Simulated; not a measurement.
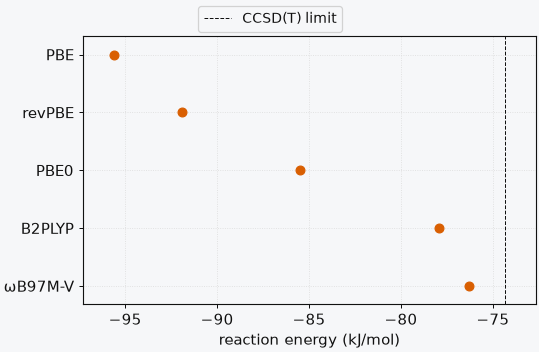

Electronic reaction energy of Si₃H₈O ([SiH3]O[SiH2][SiH3]) + CH₃ ([CH3]) [doublet] → Si₃H₇O ([SiH3]O[SiH][SiH3]) [doublet] + CH₄ (C) (SMILES in brackets) at several levels (functionals in def2-TZVPP unless a basis is named), isolated molecules at PBE0-D4 triple-zeta geometries, minima by their frequencies, no zero-point or thermal terms. The line is frozen-core CCSD(T) at the basis limit (MP2 extrapolated from triple and quadruple zeta, plus CCSD(T) less MP2 in a smaller set). B2PLYP holds a correlation term that converges slowly with the basis, so part of the distance to the limit is basis error. No dispersion term is added to PBE, revPBE, PBE0 and B2PLYP.

**What range do the values span, the line included?**

From −95.6 kJ/mol (PBE) to −74.3 kJ/mol (CCSD(T) limit).

**Which level comes closest to the line (CCSD(T) limit), and which misses most?**

Closest ωB97M-V (−76.3 kJ/mol), against −74.3 kJ/mol; farthest PBE (−95.6 kJ/mol).

Known limits of this run: one conformer of each flexible molecule.
